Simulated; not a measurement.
```xyz
7
charge 0, multiplicity 2
C    -1.2408    0.3553   -0.5997
Al    0.3749    0.1586    0.4104
O     1.3710   -1.1566    0.0039
H    -1.5412   -0.3185   -1.4000
H    -1.9631    1.1536   -0.4386
H     0.8031    1.1454    1.5738
H     2.1961   -1.3378    0.4502
```

Describe the molecule in this file.

The molecule is CH4AlO. As SMILES it reads `[CH2][AlH][OH]`. The point group is Cs. It is an open-shell species. All atoms lie on one plane. Coordination: 1 C trigonal planar; 1 Al trigonal planar; 1 O bent.

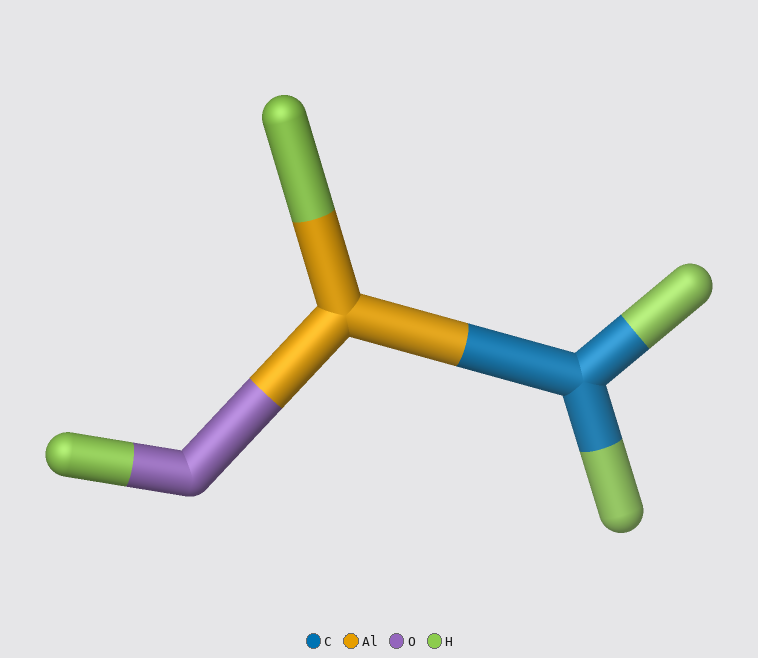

The picture comes from a calculation with the program.

The PBE-D4/def2-TZVPP run behind this (7 atoms in its input) took 2.1 s of wall time on 2 threads of Arm Neoverse V2. The host was shared, so the time is rough. The program was a development build.
